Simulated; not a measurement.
# K on hBN monolayer: hop by a lattice vector of the surface

Program: an electronic-structure code. Level of theory: DFT PBEsol, plane waves, PAW, scalar-relativistic, collinear spin. These are calculated values, not measurements.

**1. Starting point**

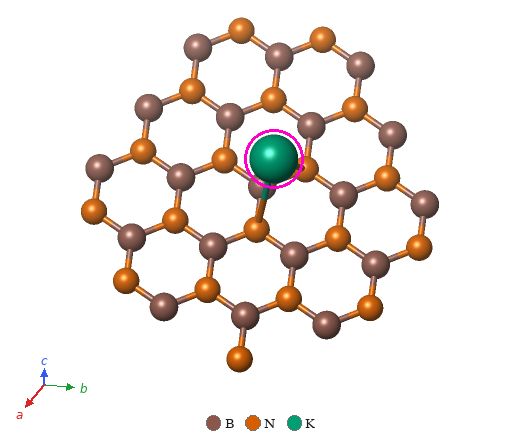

Start, viewed from above, slightly tilted; boron brown, nitrogen orange, potassium teal. Each atom of the cell is drawn once, at its copy nearest the ringed atom, with copies of the slab's atoms added to fill out the patch. Ringed: K19.

As a file:

```xyz
19
Lattice="7.5300 0.0000 0.0000 -3.7650 6.5212 0.0000 0.0000 0.0000 11.0000" Properties=species:S:1:pos:R:3 pbc="T T T"
B     0.0000    0.0000    1.0000
N     1.2550    0.7246    1.0000
B    -1.2550    2.1737    1.0000
N     0.0000    2.8983    1.0000
B    -2.5100    4.3474    1.0000
N    -1.2550    5.0720    1.0000
B     2.5100    0.0000    1.0000
N     3.7650    0.7246    1.0000
B     1.2550    2.1737    1.0000
N     2.5100    2.8983    1.0000
B     0.0000    4.3474    1.0000
N     1.2550    5.0720    1.0000
B     5.0200    0.0000    1.0000
N     6.2750    0.7246    1.0000
B     3.7650    2.1737    1.0000
N     5.0200    2.8983    1.0000
B     2.5100    4.3474    1.0000
N     3.7650    5.0720    1.0000
K     0.0414    4.8216    3.9000
```

**2. Relaxing end A**

Input file input.yaml:

```yaml
crystal:
  lattice:
    - [7.53, 0.0, 0.0]
    - [-3.765, 6.521171, 0.0]
    - [0.0, 0.0, 11.0]
  atoms:
    - { symbol: B, position: [0.0, 0.0, 0.0909091] }
    - { symbol: "N", position: [0.2222222, 0.1111111, 0.0909091] }
    - { symbol: B, position: [0.0, 0.3333333, 0.0909091] }
    - { symbol: "N", position: [0.2222222, 0.4444444, 0.0909091] }
    - { symbol: B, position: [0.0, 0.6666667, 0.0909091] }
    - { symbol: "N", position: [0.2222222, 0.7777778, 0.0909091] }
    - { symbol: B, position: [0.3333333, 0.0, 0.0909091] }
    - { symbol: "N", position: [0.5555556, 0.1111111, 0.0909091] }
    - { symbol: B, position: [0.3333333, 0.3333333, 0.0909091] }
    - { symbol: "N", position: [0.5555556, 0.4444444, 0.0909091] }
    - { symbol: B, position: [0.3333333, 0.6666667, 0.0909091] }
    - { symbol: "N", position: [0.5555556, 0.7777778, 0.0909091] }
    - { symbol: B, position: [0.6666667, 0.0, 0.0909091] }
    - { symbol: "N", position: [0.8888889, 0.1111111, 0.0909091] }
    - { symbol: B, position: [0.6666667, 0.3333333, 0.0909091] }
    - { symbol: "N", position: [0.8888889, 0.4444444, 0.0909091] }
    - { symbol: B, position: [0.6666667, 0.6666667, 0.0909091] }
    - { symbol: "N", position: [0.8888889, 0.7777778, 0.0909091] }
    - { symbol: K, position: [0.3751898, 0.739375, 0.3545455], spin: 1.0 }
magnetization:
  spin_polarized: true
basis:
  ecutwfc: 420.0
kpoints:
  mp_grid: { grid: [2, 2, 1] }
hamiltonian:
  xc: pbesol
scf:
  occupations: { method: fermi_dirac, width: 0.02 }
  lower_state_search: "off"
relax:
  f_tol: 0.03
  max_steps: 60
  adjacent_minimum: "off"
```

On the command line:

```bash
dft run input.yaml --threads 2 --pin off --max-ram 5120MiB --backend cpu --events-out ev --progress --plain --runs-dir out
```

**Question.** How long does this run take on 2 threads of Intel Xeon Platinum 8488C (Sapphire Rapids), shared host, and how much memory does it need?

About 76 s, with a peak of 1 GiB.
